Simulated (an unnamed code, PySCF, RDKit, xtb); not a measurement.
# Which structure has the formula KPNH3Se?, part 2 of 2

Only the formula KPNH3Se is given. Aim: find the structure of lowest free energy at 298.15 K, then its properties.

xtb, the unnamed code and PySCF; isolated molecules. The steps go on from the part before.

## (11) c914b at CCSD(T)/def2-SVP

File input.yaml:

```yaml
crystal:
  periodic: [false, false, false]
  atoms:
    - {symbol: K, position_ang: [-1.551767, 0.481845, 0.616515]}
    - {symbol: N, position_ang: [0.870199, -1.357581, -2.725339]}
    - {symbol: P, position_ang: [0.112435, 0.033840, -2.010943]}
    - {symbol: Se, position_ang: [-2.130449, -0.046726, -2.300313]}
    - {symbol: H, position_ang: [0.750816, -2.178325, -2.131735]}
    - {symbol: H, position_ang: [0.491454, -1.590643, -3.646014]}
    - {symbol: H, position_ang: [0.505811, 0.945439, -3.036804]}
basis:
  gaussian: {orbitals: def2-SVP}
total_charge: 0
correlation: {method: ccsd_t, frozen_orbitals: {P: 5, H: 0, Se: 9, K: 5, "N": 1}}
```

Command:

```sh
$ dft run input.yaml --threads 2 --pin off --max-ram 4350MiB --events-out events.jsonl --progress --plain --runs-dir runs
```

Log (excerpt; [...] marks lines left out):

```text
Warning: RAYON_NUM_THREADS=2 ignored (pool sized by the plan → 2); use --threads N
Functional definition: HF
  name "HF"
[...]
993 factors; integrals over basis functions are off by at most 1.0e-3 eV
[...]
mean field -92395.70406804 eV, -3395.4794964428 hartree, gradient 8.6e-6 eV, S^2 0.000000; 0 other end points of the search recorded, 0 dependent functions left out
20 core orbitals not correlated: weight in the atoms' cores, before any rotation towards them, 1.000 or more for the frozen orbitals, at most 0.000 for the correlated occupied ones
reference -92395.70406804 eV, -3395.4794964428 hartree; 19, 19 occupied and 64, 64 virtual orbitals, 993 factors
second order -15.63036024 eV of doubles, -0.00000000 eV of singles
cycle   1  -15.96379710 eV  change   -3.3e-1 eV  update   8.8e-2
[...]
cycle  10  -16.42149405 eV  change   -1.3e-5 eV  update   3.2e-5
perturbative correction -0.45780737 eV, -0.0168241105 hartree
Total energy: -92412.58336946 eV, -3396.0997993287 hartree
```

Run time: 7.2 s. Hardware: 2 threads of Arm Neoverse V2, shared host.

## (12) The ranking

Energies in kcal/mol from c914a; G adds the thermal terms to the CCSD(T)/def2-SVP + MP2/def2-TZVPP - MP2/def2-SVP energy.

| label | SMILES | spin | B3LYP-D3(BJ)/def2-SVP | HF/def2-SVP | MP2/def2-SVP | CCSD(T)/def2-SVP + MP2/def2-TZVPP - MP2/def2-SVP | G | share at equilibrium | T1 |
| --- | --- | --- | --- | --- | --- | --- | --- | --- | --- |
| c914a | [NH2]1[PH][Se][K]1 ‡ | singlet | 0.0 | 0.0 | 0.0 | 0.0 | 0.0 | 97.1 % | 0.011 |
| c141a | [NH]1[PH2][Se][K]1 ‡ | singlet | 10.1 | 9.3 | 8.4 | 3.0 | 2.4 | 1.8 % | 0.011 |
| c914b | [NH2][PH]1[K][Se]1 ‡ | singlet | 4.5 | 2.8 | 4.1 | 2.5 | 2.6 | 1.1 % | 0.010 |

‡ marks the bonded skeleton alone, with all bonds drawn single: no Lewis structure was assigned that passes a check against the bond lengths.

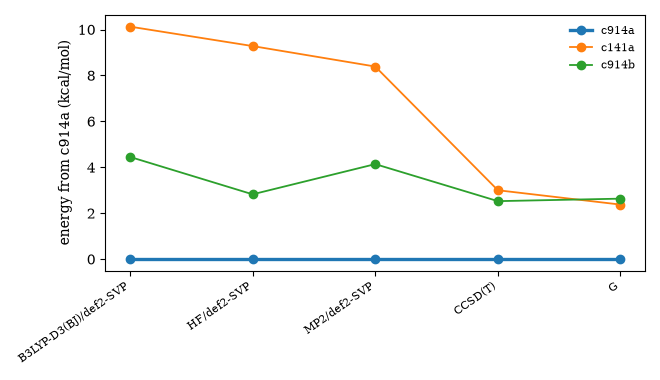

The finalists at each level, measured from c914a.

Lowest found: c914a, `[NH2]1[PH][Se][K]1` ‡, a singlet of point group C1. Bond lengths: K1–N2 2.752 Å, N2–P3 1.820 Å, K1–Se4 3.048 Å, P3–Se4 2.248 Å, N2–H5 1.025 Å, N2–H6 1.024 Å, P3–H7 1.440 Å. Some angles: K1–N2–P3 94.5°, N2–K1–Se4 66.4°, N2–P3–Se4 102.6°, K1–Se4–P3 78.8°, K1–N2–H5 105.0°, K1–N2–H6 129.1°, P3–N2–H5 111.2°, P3–N2–H6 109.2°, N2–P3–H7 97.3°, Se4–P3–H7 99.3°.

```xyz
7

K    -2.9955   -1.6823    0.6072
N    -0.3670   -2.4877    0.4931
P     0.2639   -1.0516    1.4160
Se   -1.0099    0.6295    0.6384
H    -0.1142   -2.4304   -0.4982
H     0.0642   -3.3406    0.8607
H     1.4477   -0.8314    0.6255
```

‡ marks the bonded skeleton alone, with all bonds drawn single: no Lewis structure was assigned that passes a check against the bond lengths.

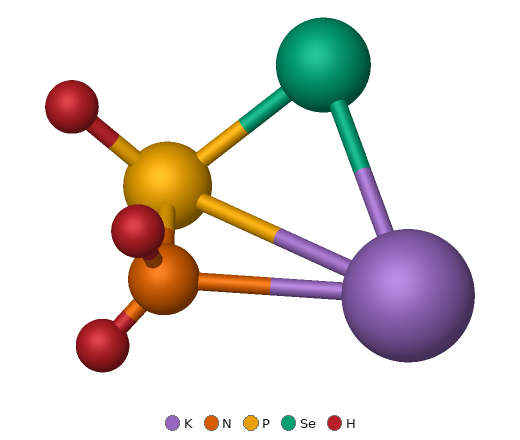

The lowest structure found, seen from a chosen angle (potassium purple, nitrogen orange, phosphorus amber, selenium teal, hydrogen red).

## (13) Density, orbitals and dipole (PBE0/def2-TZVPD)

File input.yaml:

```yaml
crystal:
  periodic: [false, false, false]
  atoms:
    - symbol: K
      position_ang: [-2.995533, -1.682340, 0.607229]
    - symbol: "N"
      position_ang: [-0.366976, -2.487710, 0.493133]
    - symbol: P
      position_ang: [0.263917, -1.051613, 1.416004]
    - symbol: Se
      position_ang: [-1.009921, 0.629522, 0.638437]
    - symbol: H
      position_ang: [-0.114185, -2.430445, -0.498237]
    - symbol: H
      position_ang: [0.064225, -3.340644, 0.860718]
    - symbol: H
      position_ang: [1.447738, -0.831427, 0.625483]
basis:
  gaussian: {orbitals: def2-TZVPD}
hamiltonian: {xc: pbe0}
output: {forces: true, orbitals: {seedname: orbitals}}
```

Command:

```sh
$ dft run input.yaml --threads 2 --pin off --max-ram 4350MiB --events-out events.jsonl --progress --plain --runs-dir runs
```

Log (excerpt; [...] marks lines left out):

```text
Warning: RAYON_NUM_THREADS=2 ignored (pool sized by the plan → 2); use --threads N
Functional definition: PBE0
  name "PBE0"
[...]
1452 factors; their error is unknown
[...]
mean field -92487.67758585 eV, -3398.8594608804 hartree, gradient 4.3e-5 eV, S^2 0.000000; 0 other end points of the search recorded, 0 dependent functions left out
[...]
reference -92487.67763600 eV, -3398.8594627235 hartree; 39, 39 occupied and 161, 161 virtual orbitals, 1452 factors
[...]
Atom 2 at     0.263917    -1.051613     1.416004 Å, force    -0.270471    -0.106706    -0.579341 eV/Å
Atom 3 at    -1.009921     0.629522     0.638437 Å, force     0.271926    -0.396777     0.142942 eV/Å
Atom 4 at    -0.114185    -2.430445    -0.498237 Å, force    -0.074796     0.035506     0.338633 eV/Å
Atom 5 at     0.064225    -3.340644     0.860718 Å, force    -0.125105     0.301816    -0.072415 eV/Å
Atom 6 at     1.447738    -0.831427     0.625483 Å, force    -0.203259    -0.006479     0.129919 eV/Å
Dipole moment:    -1.307139    -1.467070    -0.292598 e Å
```

Run time: 9.3 s. Hardware: 2 threads of Arm Neoverse V2, shared host; peak memory 0.66 GiB.

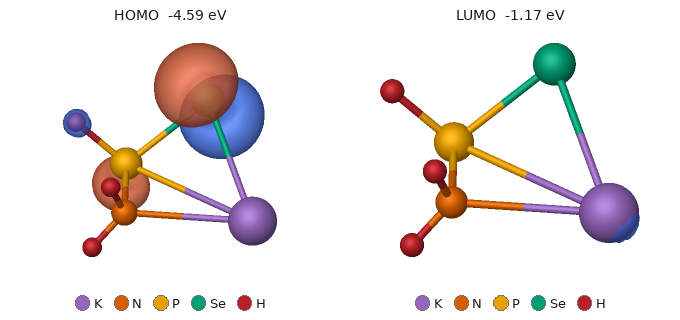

Frontier orbitals of this run, surfaces at ±0.2 Å^-3/2.

## (14) Frequencies after a tight-binding relaxation (GFN2-xTB)

File start.xyz:

```xyz
7
c914a
K     -2.995533    -1.682340     0.607229
N     -0.366976    -2.487710     0.493133
P      0.263917    -1.051613     1.416004
Se    -1.009921     0.629522     0.638437
H     -0.114185    -2.430445    -0.498237
H      0.064225    -3.340644     0.860718
H      1.447738    -0.831427     0.625483
```

Command:

```sh
$ xtb start.xyz --gfn 2 --ohess tight
```

Log (excerpt; [...] marks lines left out):

```text
[...]
         ::                     SUMMARY                     ::
         :::::::::::::::::::::::::::::::::::::::::::::::::::::
         :: total energy             -10.432136024267 Eh    ::
         :: gradient norm              0.000036349849 Eh/a0 ::
         :: HOMO-LUMO gap              1.275054650343 eV    ::
         ::.................................................::
         :: SCC energy               -10.492898557900 Eh    ::
         :: -> isotropic ES            0.073453013554 Eh    ::
         :: -> anisotropic ES         -0.002375725475 Eh    ::
         :: -> anisotropic XC          0.004846961583 Eh    ::
         :: -> dispersion             -0.004975146637 Eh    ::
         :: repulsion energy           0.060762533632 Eh    ::
         :: add. restraining           0.000000000000 Eh    ::
         :: total charge               0.000000000000 e     ::
         :::::::::::::::::::::::::::::::::::::::::::::::::::::
[...]
          | TOTAL ENERGY              -10.432136024267 Eh   |
          | TOTAL ENTHALPY            -10.389168313632 Eh   |
          | TOTAL FREE ENERGY         -10.429709662831 Eh   |
          | GRADIENT NORM               0.000036348147 Eh/α |
[...]
```

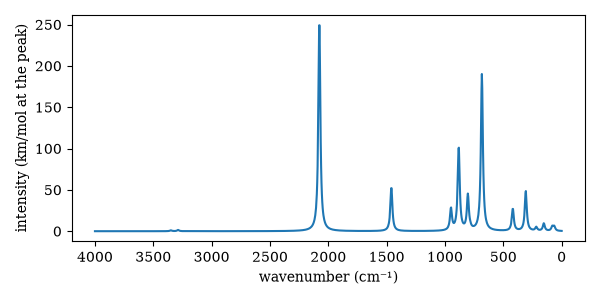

Harmonic infrared spectrum, unscaled, lines broadened by 10 cm⁻¹.

## (15) Electronic excitations (TD-PBE0/def2-SVPD)

An in-house driver calls PySCF's response routines at TD-PBE0/def2-SVPD; it has no typed input.

Log:

```text
coarse grid: 33520 points
cycle   1  E = -3398.2487369424  dE = -8.002e-01  |g| = 4.254e-01  |ddm| = 2.977e+00
cycle   2  E = -3398.1938513184  dE =  5.489e-02  |g| = 6.025e-01  |ddm| = 1.730e+00
cycle   3  E = -3398.3121357612  dE = -1.183e-01  |g| = 8.276e-02  |ddm| = 9.123e-01
cycle   4  E = -3398.3131436007  dE = -1.008e-03  |g| = 2.592e-02  |ddm| = 1.158e-01
cycle   5  E = -3398.3132878624  dE = -1.443e-04  |g| = 1.227e-02  |ddm| = 5.445e-02
cycle   6  E = -3398.3133367026  dE = -4.884e-05  |g| = 2.605e-03  |ddm| = 2.018e-02
cycle   7  E = -3398.3133388930  dE = -2.190e-06  |g| = 6.690e-04  |ddm| = 4.721e-03
final grid: 64792 points
cycle   8  E = -3398.3133233205  dE = -1.683e-07  |g| = 8.980e-04  |ddm| = 3.601e-03
cycle   9  E = -3398.3133230634  dE =  2.571e-07  |g| = 1.275e-03  |ddm| = 2.841e-03
cycle  10  E = -3398.3133235710  dE = -5.076e-07  |g| = 1.125e-04  |ddm| = 1.682e-03
cycle  11  E = -3398.3133235731  dE = -2.088e-09  |g| = 1.193e-05  |ddm| = 1.360e-04
cycle  12  E = -3398.3133235731  dE = -4.729e-11  |g| = 6.452e-06  |ddm| = 2.900e-05
converged SCF energy = -3398.3133235731

Static polarisability (au): isotropic 93.750, principal 78.202 96.095 106.955

Singlet excitations
state   eV       nm        f      main configurations
  1   2.5577    484.7   0.00743   H->L 0.99
  2   3.3753    367.3   0.02346   H-1->L 0.49, H->L+1 0.48
  3   3.4466    359.7   0.06585   H-1->L 0.48, H->L+1 0.45
  4   3.7502    330.6   0.02480   H->L+2 0.94
  5   3.8759    319.9   0.03063   H->L+3 0.87, H->L+5 0.08
  6   4.1920    295.8   0.00104   H->L+5 0.67, H-1->L+1 0.14, H->L+3 0.09
  7   4.2303    293.1   0.04891   H-1->L+1 0.80, H->L+5 0.12
  8   4.4972    275.7   0.02867   H-1->L+2 0.96

Triplet excitations (Tamm-Dancoff, eV): 2.5065 3.1623 3.2029
```

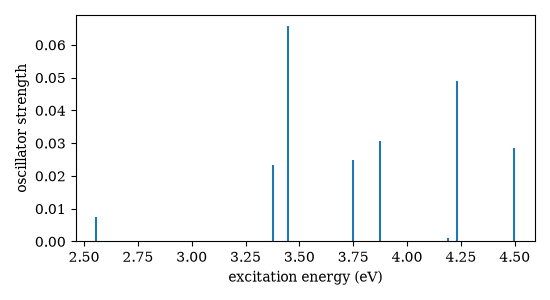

Vertical excitations as sticks.

The roots found:

| excited state | energy (eV) | strength |
| --- | --- | --- |
| 1 | 2.558 | 0.0074 |
| 2 | 3.375 | 0.0235 |
| 3 | 3.447 | 0.0659 |
| 4 | 3.750 | 0.0248 |
| 5 | 3.876 | 0.0306 |
| 6 | 4.192 | 0.0010 |
| 7 | 4.230 | 0.0489 |
| 8 | 4.497 | 0.0287 |

## (16) NMR shieldings (GIAO PBE0/pcSseg-1)

An in-house driver calls PySCF's response routines at GIAO PBE0/pcSseg-1; it has no typed input.

Log:

```text
coarse grid: 33520 points
cycle   1  E = -3398.4155729435  dE = -9.199e-01  |g| = 7.221e-01  |ddm| = 2.625e+00
cycle   2  E = -3398.4017219200  dE =  1.385e-02  |g| = 5.227e-01  |ddm| = 1.362e+00
cycle   3  E = -3398.4651138566  dE = -6.339e-02  |g| = 2.511e-01  |ddm| = 9.694e-01
cycle   4  E = -3398.4787134344  dE = -1.360e-02  |g| = 3.053e-02  |ddm| = 2.563e-01
cycle   5  E = -3398.4788391710  dE = -1.257e-04  |g| = 7.360e-03  |ddm| = 3.786e-02
cycle   6  E = -3398.4788527354  dE = -1.356e-05  |g| = 2.568e-03  |ddm| = 1.164e-02
cycle   7  E = -3398.4788540582  dE = -1.323e-06  |g| = 7.077e-04  |ddm| = 3.789e-03
final grid: 64792 points
cycle   8  E = -3398.4788556663  dE = -4.638e-08  |g| = 1.224e-03  |ddm| = 2.813e-03
cycle   9  E = -3398.4788550267  dE =  6.396e-07  |g| = 2.059e-03  |ddm| = 3.568e-03
cycle  10  E = -3398.4788560342  dE = -1.007e-06  |g| = 4.870e-05  |ddm| = 2.154e-03
cycle  11  E = -3398.4788560347  dE = -5.348e-10  |g| = 2.350e-05  |ddm| = 9.233e-05
converged SCF energy = -3398.4788560347

GIAO shielding tensors (ppm)
atom      isotropic    diamagn.    paramagn.     s11        s22        s33       span
  0 K     1207.190    1327.383    -120.193   1155.791   1195.345   1270.434    114.643
  1 N      218.540     314.472     -95.932    169.022    226.930    259.668     90.646
  2 P      240.589     962.504    -721.916     10.605    294.828    416.334    405.729
  3 Se    1832.244    3000.513   -1168.269   1165.232   2123.074   2208.426   1043.193
  4 H       29.883      30.697      -0.814     24.258     26.897     38.494     14.236
  5 H       30.053      29.449       0.605     22.142     26.179     41.839     19.696
  6 H       23.958      28.888      -4.931     17.745     24.033     30.095     12.350
```

Isotropic shieldings (absolute, not shifts; non-relativistic, which misses 10 ppm and more beside bromine and heavier atoms):

| atoms | shielding (ppm) |
| --- | --- |
| K1 | 1207.2 |
| N2 | 218.5 |
| P3 | 240.6 |
| Se4 | 1832.2 |
| H5 | 29.88 |
| H6 | 30.05 |
| H7 | 23.96 |

## (17) The cation at the same geometry (PBE0/def2-TZVPD)

File input.yaml:

```yaml
crystal:
  periodic: [false, false, false]
  atoms:
    - {symbol: K, position_ang: [-2.995533, -1.682340, 0.607229]}
    - {symbol: "N", position_ang: [-0.366976, -2.487710, 0.493133]}
    - {symbol: P, position_ang: [0.263917, -1.051613, 1.416004]}
    - {symbol: Se, position_ang: [-1.009921, 0.629522, 0.638437]}
    - {symbol: H, position_ang: [-0.114185, -2.430445, -0.498237]}
    - {symbol: H, position_ang: [0.064225, -3.340644, 0.860718]}
    - {symbol: H, position_ang: [1.447738, -0.831427, 0.625483]}
basis:
  gaussian: {orbitals: def2-TZVPD}
total_charge: 1
magnetization: {spin_polarized: true, initial_magnetization: 1}
hamiltonian: {xc: pbe0}
```

Command:

```sh
$ dft run input.yaml --threads 2 --pin off --max-ram 4350MiB --events-out events.jsonl --progress --plain --runs-dir runs
```

Log (excerpt; [...] marks lines left out):

```text
Warning: RAYON_NUM_THREADS=2 ignored (pool sized by the plan → 2); use --threads N
[... 2 set-up lines as earlier in the session ...]
[...]
1452 factors; their error is unknown
[...]
mean field -92481.21401837 eV, -3398.6219291566 hartree, gradient 2.3e-5 eV, S^2 0.756688; 2 other end points of the search recorded, 0 dependent functions left out
reference -92481.21406118 eV, -3398.6219307299 hartree; 39, 38 occupied and 161, 162 virtual orbitals, 1452 factors
Total energy: -92481.21406118 eV, -3398.6219307299 hartree
```

It took 15 s on 2 threads of Arm Neoverse V2, shared host; peak memory 0.89 GiB.

Difference from the parent: 6.46 eV.

## (18) The anion at the same geometry (PBE0/def2-TZVPD)

File input.yaml:

```yaml
crystal:
  periodic: [false, false, false]
  atoms:
    - {symbol: K, position_ang: [-2.995533, -1.682340, 0.607229]}
    - {symbol: N, position_ang: [-0.366976, -2.487710, 0.493133]}
    - {symbol: P, position_ang: [0.263917, -1.051613, 1.416004]}
    - {symbol: Se, position_ang: [-1.009921, 0.629522, 0.638437]}
    - {symbol: H, position_ang: [-0.114185, -2.430445, -0.498237]}
    - {symbol: H, position_ang: [0.064225, -3.340644, 0.860718]}
    - {symbol: H, position_ang: [1.447738, -0.831427, 0.625483]}
basis:
  gaussian:
    orbitals: def2-TZVPD
magnetization:
  spin_polarized: true
  initial_magnetization: 1
hamiltonian:
  xc: {name: PBE0}
scf:
  lower_state_search: "off"
total_charge: -1
```

Command:

```sh
$ dft run input.yaml --threads 2 --pin off --max-ram 4350MiB --events-out events.jsonl --progress --plain --runs-dir runs
```

Log (excerpt; [...] marks lines left out):

```text
Warning: RAYON_NUM_THREADS=2 ignored (pool sized by the plan → 2); use --threads N
[... 2 set-up lines as earlier in the session ...]
[...]
1452 factors; their error is unknown
[...]
mean field -92488.15978580 eV, -3398.8771814020 hartree, gradient 5.3e-6 eV, S^2 0.750063; 0 other end points of the search recorded, 0 dependent functions left out
reference -92488.15982858 eV, -3398.8771829741 hartree; 40, 39 occupied and 160, 161 virtual orbitals, 1452 factors
Total energy: -92488.15982858 eV, -3398.8771829741 hartree
Checks for a lower state left out: stability, starts, cluster_reference, orbital_swaps, neighbouring_geometries, increment
```

Run time: 7.5 s. Hardware: 2 threads of Arm Neoverse V2, shared host; peak memory 0.76 GiB.

Parent less the species with the added electron: 0.48 eV.

## (19) The triplet at the same geometry (PBE0/def2-TZVPD)

File input.yaml:

```yaml
crystal:
  periodic: [false, false, false]
  atoms:
    - {symbol: K, position_ang: [-2.995533, -1.682340, 0.607229]}
    - {symbol: "N", position_ang: [-0.366976, -2.487710, 0.493133]}
    - {symbol: P, position_ang: [0.263917, -1.051613, 1.416004]}
    - {symbol: Se, position_ang: [-1.009921, 0.629522, 0.638437]}
    - {symbol: H, position_ang: [-0.114185, -2.430445, -0.498237]}
    - {symbol: H, position_ang: [0.064225, -3.340644, 0.860718]}
    - {symbol: H, position_ang: [1.447738, -0.831427, 0.625483]}
basis:
  gaussian: {orbitals: def2-TZVPD}
magnetization: {spin_polarized: true, initial_magnetization: 2}
hamiltonian: {xc: pbe0}
```

Command:

```sh
$ dft run input.yaml --threads 2 --pin off --max-ram 4350MiB --events-out events.jsonl --progress --plain --runs-dir runs
```

Log (excerpt; [...] marks lines left out):

```text
Warning: RAYON_NUM_THREADS=2 ignored (pool sized by the plan → 2); use --threads N
[... 2 set-up lines as earlier in the session ...]
[...]
1452 factors; their error is unknown
[...]
mean field -92484.77853350 eV, -3398.7529226717 hartree, gradient 1.2e-5 eV, S^2 2.006656; 9 other end points of the search recorded, 0 dependent functions left out
reference -92484.77858678 eV, -3398.7529246298 hartree; 40, 38 occupied and 160, 162 virtual orbitals, 1452 factors
Total energy: -92484.77858678 eV, -3398.7529246298 hartree
```

It took 32 s on 2 threads of Arm Neoverse V2, shared host; peak memory 1.1 GiB.

It lies 2.90 eV above the singlet.

## (20) Results

The summary covers parts 1 to 2.

```
                                                        quantity                                                                    value
                                          lowest structure found                                        [NH2]1[PH][Se][K]1 ‡, singlet, C1
                                                   next finalist                  [NH]1[PH2][Se][K]1 ‡, singlet, 2.4 kcal/mol higher in G
                       share at equilibrium, among the finalists                                                                   97.1 %
                                                          funnel  77 starts, 55 minima at GFN2-xTB, 9 screening runs, 3 relaxed, 3 ranked
harmonic wavenumbers, lowest and highest (B3LYP-D3(BJ)/def2-SVP)                                                         54 and 3528 cm⁻¹
                             rotational constants, same geometry                                             0.087, 0.05972, 0.03722 cm⁻¹
                                 dipole moment (PBE0/def2-TZVPD)                                                                   9.54 D
                                   HOMO energy (PBE0/def2-TZVPD)                                                                 -4.59 eV
                                   LUMO energy (PBE0/def2-TZVPD)                                                                 -1.17 eV
                                 HOMO–LUMO gap (PBE0/def2-TZVPD)                                                                  3.42 eV
                           lowest excitation (TD-PBE0/def2-SVPD)                                                      2.56 eV (f = 0.007)
                    strongest of the states computed, same level                                                      3.45 eV (f = 0.066)
             lowest triplet excitation, same level, Tamm-Dancoff                                                                  2.51 eV
                                      vertical ionisation energy                                                                  6.46 eV
                                      vertical electron affinity                                                                  0.48 eV
                                   vertical triplet less singlet                                                                 +2.90 eV
```

`[NH2]1[PH][Se][K]1` ‡ comes out lowest. The margin, 2.4 kcal/mol, is modest. B3LYP-D3(BJ)/def2-SVP, HF/def2-SVP and MP2/def2-SVP already put its bonding pattern lowest among the structures in one piece. 2 minima inside the window were never screened. The search is not exhaustive (a finite list of starts, one conformer a finalist), so a lower isomer can't be ruled out. Patterns outside the rules of the enumeration were met only by chance. Bonds to the alkali or alkaline-earth atom are largely ionic, and its place along soft bends is ill-defined.

‡ marks the bonded skeleton alone, with all bonds drawn single: no Lewis structure was assigned that passes a check against the bond lengths.
